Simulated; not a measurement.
# AlClH6OSi2: molecular dynamics

The plan is to follow the molecule's vibrations and see whether its bonds hold. The start is relaxed first. Runs: 150 steps of 0.5 fs under a Langevin thermostat at 700 K; 40 steps of 2 fs at constant energy, with velocities drawn for 200 K. SMILES of the start: O[SiH]([SiH3])[AlH][Cl].

Program: an electronic-structure code. Level of theory: RKS LDA/6-31G. These are calculated values, not measurements.

## 1. Starting point

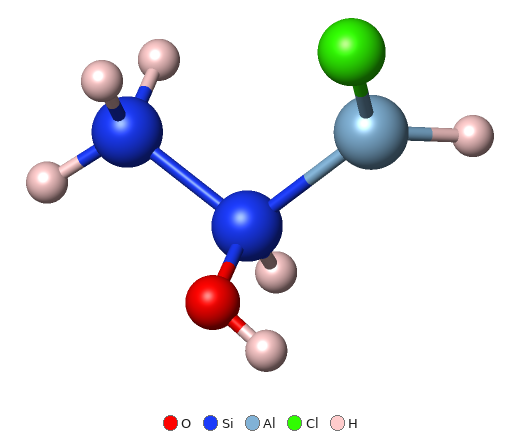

Start, viewed from a chosen angle; oxygen red, silicon blue, aluminium light blue, chlorine green, hydrogen pink.

Structure file:

```xyz
11

O    -1.1942    1.5755   -0.5419
Si   -0.7663    0.0409   -0.0764
Si    0.6834   -0.7556   -1.5568
Al    0.3289    0.1468    2.0470
Cl    2.0849    1.3368    2.3212
H    -1.9549    1.8858    0.0862
H    -1.9111   -0.8364   -0.0240
H     0.1398   -0.7952   -2.8840
H     1.8960    0.1421   -1.5337
H     1.1295   -2.1060   -1.1076
H    -0.3707   -0.6917    3.2905
```

## 2. Relaxing the start

input.yaml reads:

```yaml
crystal:
  periodic: [false, false, false]
  atoms:
    - { symbol: O, position_ang: [-1.1942, 1.5755, -0.5419] }
    - { symbol: Si, position_ang: [-0.7663, 0.0409, -0.0764] }
    - { symbol: Si, position_ang: [0.6834, -0.7556, -1.5568] }
    - { symbol: Al, position_ang: [0.3289, 0.1468, 2.047] }
    - { symbol: Cl, position_ang: [2.0849, 1.3368, 2.3212] }
    - { symbol: H, position_ang: [-1.9549, 1.8858, 0.0862] }
    - { symbol: H, position_ang: [-1.9111, -0.8364, -0.024] }
    - { symbol: H, position_ang: [0.1398, -0.7952, -2.884] }
    - { symbol: H, position_ang: [1.896, 0.1421, -1.5337] }
    - { symbol: H, position_ang: [1.1295, -2.106, -1.1076] }
    - { symbol: H, position_ang: [-0.3707, -0.6917, 3.2905] }
basis:
  gaussian: { orbitals: "6-31G" }
hamiltonian:
  xc: lda
relax:
  f_tol: 0.02
  max_steps: 40
scf:
  lower_state_search: "off"
```

Started as:

```
$ dft run input.yaml --threads 1 --pin off --max-ram 2048MiB --backend cpu --events-out ev --progress --plain --runs-dir out
```

Log (excerpt; [...] marks lines left out):

```text
Warning: RAYON_NUM_THREADS=1 ignored (pool sized by the plan → 1); use --threads N
[...]
Functional definition: SPW92
[...]
882 factors; integrals over basis functions are off by at most 1.7e-4 eV
[...]
mean field -36867.74050758 eV, -1354.8644738015 hartree, gradient 2.6e-6 eV, S^2 0.000000; 0 other end points of the search recorded, 0 dependent functions left out
[...]
reference -36867.74055583 eV, -1354.8644755746 hartree; 36, 36 occupied and 37, 37 virtual orbitals, 882 factors
relax step   1: F+E_penalty+E_count = -36867.74050758 eV  Δ(F+E_penalty+E_count) = +0.000e0 eV  max|allowed force component| = 3.116e0 eV/Å  Δτ_max = 0.0000 Å  (16 SCF iters, accepted)
[...]
relax step   4: F+E_penalty+E_count = -36868.39613691 eV  Δ(F+E_penalty+E_count) = -9.206e-3 eV  max|allowed force component| = 2.328e-1 eV/Å  Δτ_max = 0.0486 Å  (20 SCF iters, accepted)
[...]
relax step   7: F+E_penalty+E_count = -36868.40732492 eV  Δ(F+E_penalty+E_count) = -3.545e-3 eV  max|allowed force component| = 9.143e-2 eV/Å  Δτ_max = 0.1209 Å  (19 SCF iters, accepted)
[...]
relax step  10: F+E_penalty+E_count = -36868.41514065 eV  Δ(F+E_penalty+E_count) = -2.854e-3 eV  max|allowed force component| = 1.493e-1 eV/Å  Δτ_max = 0.1022 Å  (19 SCF iters, accepted)
[...]
relax step  13: F+E_penalty+E_count = -36868.43231304 eV  Δ(F+E_penalty+E_count) = -8.415e-3 eV  max|allowed force component| = 2.928e-1 eV/Å  Δτ_max = 0.1456 Å  (19 SCF iters, accepted)
[...]
relax step  14: F+E_penalty+E_count = -36868.45132620 eV  Δ(F+E_penalty+E_count) = -1.901e-2 eV  max|allowed force component| = 7.931e-2 eV/Å  Δτ_max = 0.2000 Å  (19 SCF iters, accepted)
[...]
relax step  15: F+E_penalty+E_count = -36868.46072830 eV  Δ(F+E_penalty+E_count) = -9.402e-3 eV  max|allowed force component| = 1.244e-1 eV/Å  Δτ_max = 0.1993 Å  (18 SCF iters, accepted)
```

## 3. The log goes on: start relaxed

The log, continued:

```text
these checks for a lower state are left out or cut short: stability, starts, cluster_reference, orbital_swaps, neighbouring_geometries, increment
882 factors; integrals over basis functions are off by at most 1.8e-4 eV
mean field -36868.46829429 eV, -1354.8912194698 hartree, gradient 2.9e-6 eV, S^2 0.000000; 0 other end points of the search recorded, 0 dependent functions left out
the calculation of the forces begins
reference -36868.46834400 eV, -1354.8912212968 hartree; 36, 36 occupied and 37, 37 virtual orbitals, 882 factors
relax step  16: F+E_penalty+E_count = -36868.46829429 eV  Δ(F+E_penalty+E_count) = -7.566e-3 eV  max|allowed force component| = 2.114e-1 eV/Å  Δτ_max = 0.1957 Å  (19 SCF iters, accepted)
these checks for a lower state are left out or cut short: stability, starts, cluster_reference, orbital_swaps, neighbouring_geometries, increment
882 factors; integrals over basis functions are off by at most 1.8e-4 eV
mean field evaluation 128: about -36868.4744 eV, gradient 3.7e-4 eV
mean field -36868.47440186 eV, -1354.8914439189 hartree, gradient 3.2e-6 eV, S^2 0.000000; 0 other end points of the search recorded, 0 dependent functions left out
the calculation of the forces begins
reference -36868.47445156 eV, -1354.8914457452 hartree; 36, 36 occupied and 37, 37 virtual orbitals, 882 factors
relax step  17: F+E_penalty+E_count = -36868.47440186 eV  Δ(F+E_penalty+E_count) = -6.108e-3 eV  max|allowed force component| = 3.350e-1 eV/Å  Δτ_max = 0.1951 Å  (18 SCF iters, accepted)
these checks for a lower state are left out or cut short: stability, starts, cluster_reference, orbital_swaps, neighbouring_geometries, increment
882 factors; integrals over basis functions are off by at most 1.8e-4 eV
mean field -36868.48373118 eV, -1354.8917867651 hartree, gradient 3.1e-6 eV, S^2 0.000000; 0 other end points of the search recorded, 0 dependent functions left out
the calculation of the forces begins
reference -36868.48378080 eV, -1354.8917885884 hartree; 36, 36 occupied and 37, 37 virtual orbitals, 882 factors
relax step  18: F+E_penalty+E_count = -36868.48373118 eV  Δ(F+E_penalty+E_count) = -9.329e-3 eV  max|allowed force component| = 3.379e-1 eV/Å  Δτ_max = 0.1242 Å  (19 SCF iters, accepted)
these checks for a lower state are left out or cut short: stability, starts, cluster_reference, orbital_swaps, neighbouring_geometries, increment
882 factors; integrals over basis functions are off by at most 1.8e-4 eV
mean field -36868.49831300 eV, -1354.8923226370 hartree, gradient 3.9e-6 eV, S^2 0.000000; 0 other end points of the search recorded, 0 dependent functions left out
the calculation of the forces begins
reference -36868.49836238 eV, -1354.8923244518 hartree; 36, 36 occupied and 37, 37 virtual orbitals, 882 factors
relax step  19: F+E_penalty+E_count = -36868.49831300 eV  Δ(F+E_penalty+E_count) = -1.458e-2 eV  max|allowed force component| = 3.289e-1 eV/Å  Δτ_max = 0.1951 Å  (18 SCF iters, accepted)
these checks for a lower state are left out or cut short: stability, starts, cluster_reference, orbital_swaps, neighbouring_geometries, increment
882 factors; integrals over basis functions are off by at most 1.8e-4 eV
mean field -36868.50513396 eV, -1354.8925733028 hartree, gradient 3.7e-6 eV, S^2 0.000000; 0 other end points of the search recorded, 0 dependent functions left out
the calculation of the forces begins
reference -36868.50518312 eV, -1354.8925751093 hartree; 36, 36 occupied and 37, 37 virtual orbitals, 882 factors
relax step  20: F+E_penalty+E_count = -36868.50513396 eV  Δ(F+E_penalty+E_count) = -6.821e-3 eV  max|allowed force component| = 2.710e-1 eV/Å  Δτ_max = 0.1950 Å  (18 SCF iters, accepted)
these checks for a lower state are left out or cut short: stability, starts, cluster_reference, orbital_swaps, neighbouring_geometries, increment
882 factors; integrals over basis functions are off by at most 1.8e-4 eV
mean field -36868.50743157 eV, -1354.8926577384 hartree, gradient 2.7e-6 eV, S^2 0.000000; 0 other end points of the search recorded, 0 dependent functions left out
the calculation of the forces begins
reference -36868.50748083 eV, -1354.8926595487 hartree; 36, 36 occupied and 37, 37 virtual orbitals, 882 factors
relax step  21: F+E_penalty+E_count = -36868.50743157 eV  Δ(F+E_penalty+E_count) = -2.298e-3 eV  max|allowed force component| = 1.321e-1 eV/Å  Δτ_max = 0.0490 Å  (20 SCF iters, accepted)
these checks for a lower state are left out or cut short: stability, starts, cluster_reference, orbital_swaps, neighbouring_geometries, increment
882 factors; integrals over basis functions are off by at most 1.8e-4 eV
mean field evaluation 160: about -36868.5179 eV, gradient 7.4e-3 eV
mean field -36868.51002994 eV, -1354.8927532266 hartree, gradient 2.5e-6 eV, S^2 0.000000; 0 other end points of the search recorded, 0 dependent functions left out
the calculation of the forces begins
reference -36868.51007919 eV, -1354.8927550365 hartree; 36, 36 occupied and 37, 37 virtual orbitals, 882 factors
relax step  22: F+E_penalty+E_count = -36868.51002994 eV  Δ(F+E_penalty+E_count) = -2.598e-3 eV  max|allowed force component| = 1.118e-1 eV/Å  Δτ_max = 0.0423 Å  (20 SCF iters, accepted)
these checks for a lower state are left out or cut short: stability, starts, cluster_reference, orbital_swaps, neighbouring_geometries, increment
882 factors; integrals over basis functions are off by at most 1.8e-4 eV
mean field -36868.51171816 eV, -1354.8928152676 hartree, gradient 2.5e-6 eV, S^2 0.000000; 0 other end points of the search recorded, 0 dependent functions left out
the calculation of the forces begins
reference -36868.51176745 eV, -1354.8928170788 hartree; 36, 36 occupied and 37, 37 virtual orbitals, 882 factors
relax step  23: F+E_penalty+E_count = -36868.51171816 eV  Δ(F+E_penalty+E_count) = -1.688e-3 eV  max|allowed force component| = 5.761e-2 eV/Å  Δτ_max = 0.0794 Å  (19 SCF iters, accepted)
these checks for a lower state are left out or cut short: stability, starts, cluster_reference, orbital_swaps, neighbouring_geometries, increment
882 factors; integrals over basis functions are off by at most 1.8e-4 eV
mean field -36868.51237066 eV, -1354.8928392467 hartree, gradient 3.8e-6 eV, S^2 0.000000; 0 other end points of the search recorded, 0 dependent functions left out
the calculation of the forces begins
reference -36868.51241993 eV, -1354.8928410571 hartree; 36, 36 occupied and 37, 37 virtual orbitals, 882 factors
relax step  24: F+E_penalty+E_count = -36868.51237066 eV  Δ(F+E_penalty+E_count) = -6.525e-4 eV  max|allowed force component| = 4.811e-2 eV/Å  Δτ_max = 0.0327 Å  (14 SCF iters, accepted)
these checks for a lower state are left out or cut short: stability, starts, cluster_reference, orbital_swaps, neighbouring_geometries, increment
882 factors; integrals over basis functions are off by at most 1.8e-4 eV
mean field -36868.51257307 eV, -1354.8928466849 hartree, gradient 3.8e-6 eV, S^2 0.000000; 0 other end points of the search recorded, 0 dependent functions left out
the calculation of the forces begins
reference -36868.51262236 eV, -1354.8928484961 hartree; 36, 36 occupied and 37, 37 virtual orbitals, 882 factors
relax step  25: F+E_penalty+E_count = -36868.51257307 eV  Δ(F+E_penalty+E_count) = -2.024e-4 eV  max|allowed force component| = 3.555e-2 eV/Å  Δτ_max = 0.0195 Å  (13 SCF iters, accepted)
these checks for a lower state are left out or cut short: stability, starts, cluster_reference, orbital_swaps, neighbouring_geometries, increment
882 factors; integrals over basis functions are off by at most 1.8e-4 eV
mean field -36868.51267215 eV, -1354.8928503262 hartree, gradient 3.0e-6 eV, S^2 0.000000; 0 other end points of the search recorded, 0 dependent functions left out
the calculation of the forces begins
reference -36868.51272145 eV, -1354.8928521377 hartree; 36, 36 occupied and 37, 37 virtual orbitals, 882 factors
relax step  26: F+E_penalty+E_count = -36868.51267215 eV  Δ(F+E_penalty+E_count) = -9.908e-5 eV  max|allowed force component| = 2.229e-2 eV/Å  Δτ_max = 0.0137 Å  (13 SCF iters, accepted)
these checks for a lower state are left out or cut short: stability, starts, cluster_reference, orbital_swaps, neighbouring_geometries, increment
882 factors; integrals over basis functions are off by at most 1.8e-4 eV
mean field evaluation 192: about -36868.5126 eV, gradient 1.3e-1 eV
mean field -36868.51271603 eV, -1354.8928519387 hartree, gradient 1.5e-6 eV, S^2 0.000000; 0 other end points of the search recorded, 0 dependent functions left out
the calculation of the forces begins
reference -36868.51276534 eV, -1354.8928537506 hartree; 36, 36 occupied and 37, 37 virtual orbitals, 882 factors
relax step  27: F+E_penalty+E_count = -36868.51271603 eV  Δ(F+E_penalty+E_count) = -4.388e-5 eV  max|allowed force component| = 1.283e-2 eV/Å  Δτ_max = 0.0086 Å  (13 SCF iters, accepted)
Total energy: -36868.51276534 eV, -1354.8928537506 hartree
Atom 0 at    -1.072398     1.661310    -0.393083 Å, force    -0.001495     0.008380     0.001027 eV/Å
Atom 1 at    -0.743489    -0.014348    -0.054102 Å, force     0.001411    -0.012827     0.002995 eV/Å
Atom 2 at     0.612950    -0.946095    -1.726169 Å, force     0.003231    -0.006039    -0.007121 eV/Å
Atom 3 at     0.274521     0.011433     2.169609 Å, force    -0.000955     0.001662    -0.004782 eV/Å
Atom 4 at     0.215661     2.178051     2.679615 Å, force    -0.000501    -0.001597    -0.001067 eV/Å
Atom 5 at    -0.870789     2.322350     0.317013 Å, force    -0.000214     0.003794    -0.001517 eV/Å
Atom 6 at    -2.049067    -0.803460    -0.020592 Å, force    -0.000167     0.001098     0.000266 eV/Å
Atom 7 at    -0.019075    -0.818942    -3.095971 Å, force     0.004322    -0.000701     0.009303 eV/Å
Atom 8 at     1.982118    -0.297467    -1.742909 Å, force    -0.006017    -0.003274     0.001697 eV/Å
Atom 9 at     0.790626    -2.420214    -1.404163 Å, force    -0.000967     0.010385    -0.002562 eV/Å
Atom 10 at     0.944241    -0.929619     3.291254 Å, force     0.001351    -0.000881     0.001761 eV/Å
Dipole moment:     0.133293    -0.608031     0.101939 e Å
Checks for a lower state left out: stability, starts, cluster_reference, orbital_swaps, neighbouring_geometries, increment
```

Run time: 86 s. Hardware: 1 thread of Intel Xeon at 2.80GHz (Skylake/Cascade Lake), shared host; peak memory 0.17 GiB.

The steps of the relaxation:

```csv
step,energy from step 1 (eV),largest force component (eV/Å)
1,0.0000,3.1162
2,-0.5393,1.2516
3,-0.6464,0.5592
4,-0.6556,0.2328
5,-0.6609,0.1934
6,-0.6633,0.1243
7,-0.6668,0.0914
8,-0.6683,0.0631
9,-0.6718,0.1285
10,-0.6746,0.1493
11,-0.6791,0.2276
12,-0.6834,0.3136
13,-0.6918,0.2928
14,-0.7108,0.0793
15,-0.7202,0.1244
16,-0.7278,0.2114
17,-0.7339,0.3350
18,-0.7432,0.3379
19,-0.7578,0.3289
20,-0.7646,0.2710
21,-0.7669,0.1321
22,-0.7695,0.1118
23,-0.7712,0.0576
24,-0.7719,0.0481
25,-0.7721,0.0355
26,-0.7722,0.0223
27,-0.7722,0.0128
```

Step 1 is the start.

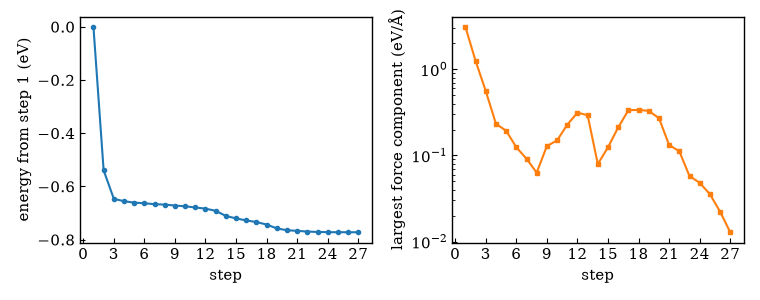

How energy and force went from step to step.

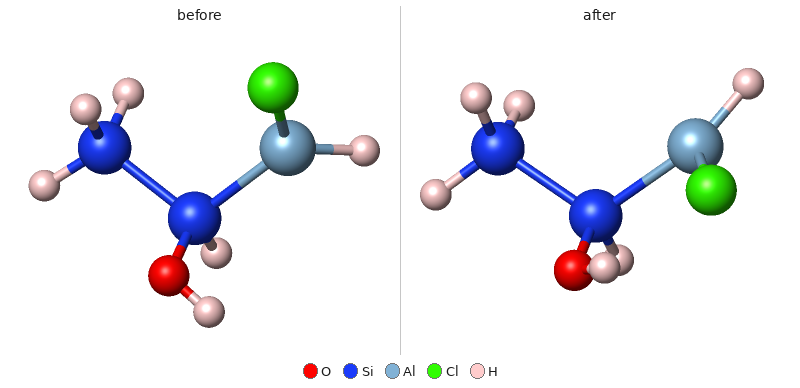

The structure before (left) and after (right), drawn at the same scale.

After: Bond lengths: O1–Si2 1.741 Å, Si2–Si3 2.346 Å, Si2–Al4 2.446 Å, Al4–Cl5 2.227 Å, O1–H6 0.991 Å, Si2–H7 1.526 Å, Si3–H8 1.514 Å, Si3–H9 1.515 Å, Si3–H10 1.519 Å, Al4–H11 1.610 Å. Angles (14 of 16 angles, heavy atoms first): O1–Si2–Si3 110.7°, O1–Si2–Al4 104.2°, Si3–Si2–Al4 114.3°, Si2–Al4–Cl5 102.0°, O1–Si2–H7 109.9°, Si3–Si2–H7 107.8°, Al4–Si2–H7 110.0°, Si2–O1–H6 117.7°, Si2–Si3–H8 111.7°, Si2–Si3–H9 111.1°, Si2–Si3–H10 107.6°, Si2–Al4–H11 143.2°, Cl5–Al4–H11 114.8°, H8–Si3–H9 109.3°.

## 4. Run 1

150 steps of 0.5 fs under a Langevin thermostat at 700 K, from the relaxed start.

input.yaml reads:

```yaml
crystal:
  periodic: [false, false, false]
  atoms:
    - { symbol: O, position_ang: [-1.072398, 1.66131, -0.393083] }
    - { symbol: Si, position_ang: [-0.743489, -0.014348, -0.054102] }
    - { symbol: Si, position_ang: [0.61295, -0.946095, -1.726169] }
    - { symbol: Al, position_ang: [0.274521, 0.011433, 2.169609] }
    - { symbol: Cl, position_ang: [0.215661, 2.178051, 2.679615] }
    - { symbol: H, position_ang: [-0.870789, 2.32235, 0.317013] }
    - { symbol: H, position_ang: [-2.049067, -0.80346, -0.020592] }
    - { symbol: H, position_ang: [-0.019075, -0.818942, -3.095971] }
    - { symbol: H, position_ang: [1.982118, -0.297467, -1.742909] }
    - { symbol: H, position_ang: [0.790626, -2.420214, -1.404163] }
    - { symbol: H, position_ang: [0.944241, -0.929619, 3.291254] }
basis:
  gaussian: { orbitals: "6-31G" }
hamiltonian:
  xc: lda
md:
  timestep: 0.5
  n_steps: 150
  ensemble: nvt_langevin
  temperature: 700.0
  initial_velocities: maxwell_boltzmann
  seed: 376064
  friction: 0.005
scf:
  lower_state_search: "off"
```

Started as:

```
$ dft run input.yaml --threads 1 --pin off --max-ram 2048MiB --backend cpu --events-out ev --progress --plain --runs-dir out
```

Log (excerpt; [...] marks lines left out):

```text
Warning: RAYON_NUM_THREADS=1 ignored (pool sized by the plan → 1); use --threads N
[...]
Functional definition: SPW92
[...]
881 factors; integrals over basis functions are off by at most 1.8e-4 eV
[...]
mean field -36868.51271578 eV, -1354.8928519295 hartree, gradient 5.3e-6 eV, S^2 0.000000; 0 other end points of the search recorded, 0 dependent functions left out
[...]
reference -36868.51276505 eV, -1354.8928537400 hartree; 36, 36 occupied and 37, 37 virtual orbitals, 881 factors
md step     0: t =     0.00 fs  T =   636.4 K  F+E_penalty+E_count = -36868.51271578 eV  E_kin = 0.904820 eV  (16 SCF iters)
[...]
md step    18: t =     9.00 fs  T =   443.9 K  F+E_penalty+E_count = -36868.20835667 eV  E_kin = 0.631150 eV  (21 SCF iters)
[...]
md step    36: t =    18.00 fs  T =   493.5 K  F+E_penalty+E_count = -36868.04182059 eV  E_kin = 0.701660 eV  (21 SCF iters)
[...]
md step    54: t =    27.00 fs  T =   464.6 K  F+E_penalty+E_count = -36867.94772767 eV  E_kin = 0.660561 eV  (14 SCF iters)
[...]
md step    72: t =    36.00 fs  T =   482.4 K  F+E_penalty+E_count = -36867.87340787 eV  E_kin = 0.685975 eV  (14 SCF iters)
md step    73: t =    36.50 fs  T =   477.1 K  F+E_penalty+E_count = -36867.89321866 eV  E_kin = 0.678371 eV  (14 SCF iters)
```

## 5. The output, continued: dynamics from the start

Output, continued (excerpt; [...] marks lines left out):

```text
md step    74: t =    37.00 fs  T =   535.8 K  F+E_penalty+E_count = -36867.94785982 eV  E_kin = 0.761774 eV  (21 SCF iters)
[...]
md step    93: t =    46.50 fs  T =   638.0 K  F+E_penalty+E_count = -36867.99405545 eV  E_kin = 0.907140 eV  (20 SCF iters)
[...]
md step   112: t =    56.00 fs  T =   518.4 K  F+E_penalty+E_count = -36867.83716167 eV  E_kin = 0.737055 eV  (21 SCF iters)
[...]
md step   131: t =    65.50 fs  T =   730.5 K  F+E_penalty+E_count = -36868.04385550 eV  E_kin = 1.038623 eV  (20 SCF iters)
[...]
md step   149: t =    74.50 fs  T =   667.7 K  F+E_penalty+E_count = -36867.98569325 eV  E_kin = 0.949335 eV  (14 SCF iters)
[...]
md step   150: t =    75.00 fs  T =   632.3 K  F+E_penalty+E_count = -36867.96242814 eV  E_kin = 0.899018 eV  (14 SCF iters)
Total energy: -36867.96247647 eV, -1354.8726310078 hartree
[...]
Atom 2 at     0.923160    -0.533018    -1.854079 Å, force     1.714829    -0.466857     0.784972 eV/Å
Atom 3 at    -0.354137    -0.190359     2.140042 Å, force     0.325037    -0.489169     0.624127 eV/Å
Atom 4 at     0.036356     1.954770     2.629092 Å, force     0.024218    -0.093187     0.276936 eV/Å
Atom 5 at    -0.669302     2.317730     0.410571 Å, force    -1.041722    -1.387252    -1.533388 eV/Å
Atom 6 at    -2.119688    -0.527953    -0.450791 Å, force     0.461870    -0.483751    -0.160736 eV/Å
Atom 7 at     1.577213     0.786503    -2.391542 Å, force    -0.497319    -0.647909     0.113134 eV/Å
Atom 8 at     2.180601    -1.270002    -1.074084 Å, force    -1.162289     0.645018    -0.697998 eV/Å
Atom 9 at     0.523741    -1.553327    -2.920153 Å, force    -0.065837     0.327707     0.064756 eV/Å
Atom 10 at    -0.393480    -1.368292     3.289802 Å, force     0.008592     0.445754    -0.144475 eV/Å
Dipole moment:     0.152840    -0.590848     0.068519 e Å
Checks for a lower state left out: stability, starts, cluster_reference, orbital_swaps, neighbouring_geometries, increment
```

Wall time 6.6 min (1 thread of Intel Xeon at 2.80GHz (Skylake/Cascade Lake), shared host); peak memory 0.13 GiB.

## 6. What the atoms did

One step in 11; energies are changes from step 0:

```csv
time (fs),T (K),potential energy change (meV/atom)
0.0,636,0.0
5.5,460,16.7
11.0,405,39.7
16.5,504,38.8
22.0,543,38.8
27.5,484,50.7
33.0,671,33.8
38.5,680,33.2
44.0,677,43.1
49.5,659,45.0
55.0,546,60.6
60.5,457,67.5
66.0,718,40.7
71.5,841,25.6
75.0,632,50.0
```

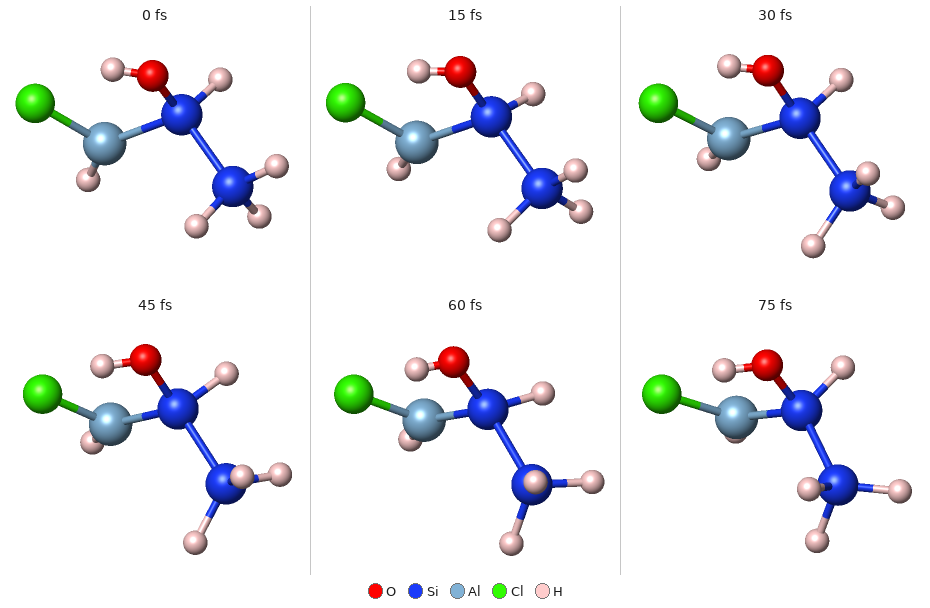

Six frames of the run, seen from a free direction. Sticks join atoms within a bonding distance in each frame.

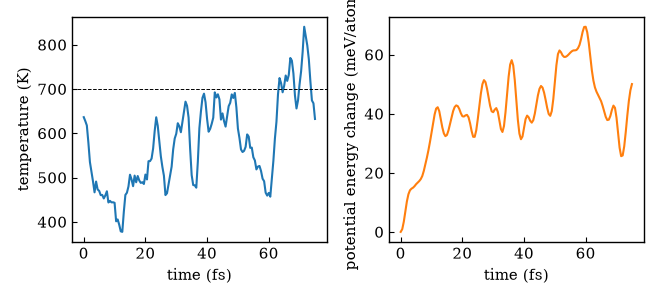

Traces against time; each panel has its own scale. The dashed line is the set temperature.

[end of part 1 of 2]
